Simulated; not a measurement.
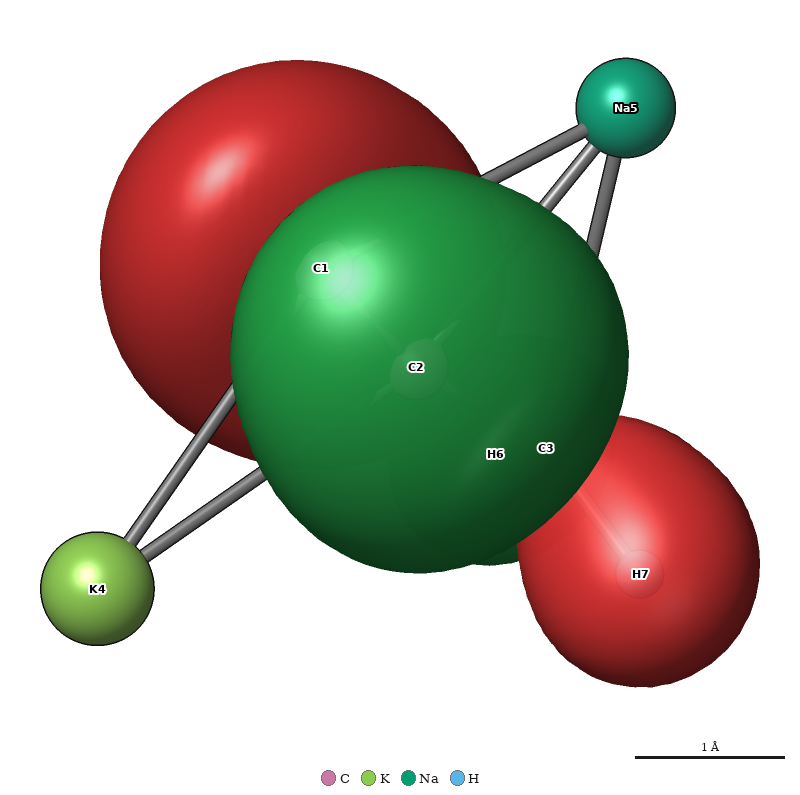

C₃H₂KNa. The HOMO−1 at ±0.08 Å⁻³ᐟ² (green and red are the two phases), seen at a tilt.

Geometry: r2SCAN-D4/def2-SVP.

Level of theory: isolated molecule in a Gaussian basis; Kohn-Sham density functional theory, functional PBE0.

```tsv
atom	x (Å)	y (Å)	z (Å)
C	-1.6650	-1.0407	0.2878
C	-0.7452	-0.2889	-0.1746
C	0.4064	0.4879	-0.4782
K	-2.7500	-0.2411	-1.9924
Na	0.3583	-0.8422	1.7069
H	0.3278	1.5853	-0.4213
H	1.0742	0.1417	-1.2832
```

Where does this orbital lie, and at what energy?

Answer. Its weight (Hirshfeld) is mainly on C1 (about 40 %), C2 (about 40 %) and C3 (about 5 %); π-bonding across C1–C2. Its energy is −4.97 eV.

Timing: the run behind this (7 atoms in its input) needed 8.4 s (wall time) on one thread of Intel Xeon 6975P-C (Granite Rapids). The host was shared, and the program was a development build.
